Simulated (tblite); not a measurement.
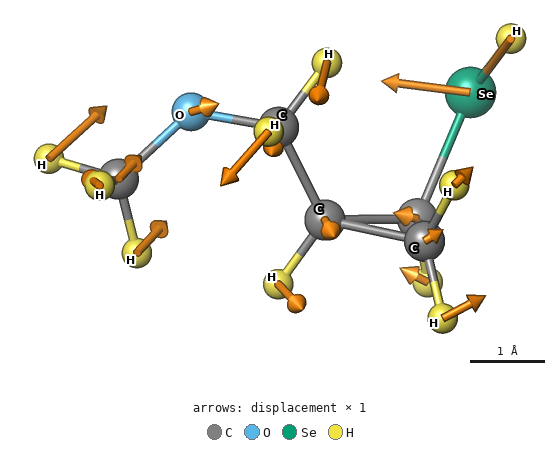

This is a relaxation of C₅H₁₀OSe. The starting structure is drawn; orange arrows show the displacements, at their true length. The two geometries are superimposed by the best rigid fit.

The picture is a ball-and-stick view, seen face on.

Theory: GFN2-xTB geometry optimisation, gas phase in tblite 0.8.0. 

Describe the change and its energy.

Answer. The largest move after the best rigid fit is that of an H atom, 2.05 Å. By element the largest moves are H 2.05 Å, Se 1.24 Å, C 0.85 Å, O 0.52 Å. Among the contacts that change: O–Se 4.024 → 2.711 Å, C–O 1.343 → 1.410 Å, H–Se 1.530 → 1.464 Å, C–C 1.479 → 1.521 Å. Among the angles between lasting bonds that change: C–Se–H 109.7° → 92.9°, Se–C–H 117.8° → 111.9°, C–C–H 111.3° → 117.0°. Among other motions, torsion angles change about C–Se by about 85°, C–C by about 65°. The energy falls by 77.9 kJ/mol in 189 geometry steps. The run took 1.1 s on 1 thread of AMD EPYC 9R14, with other jobs on the host.
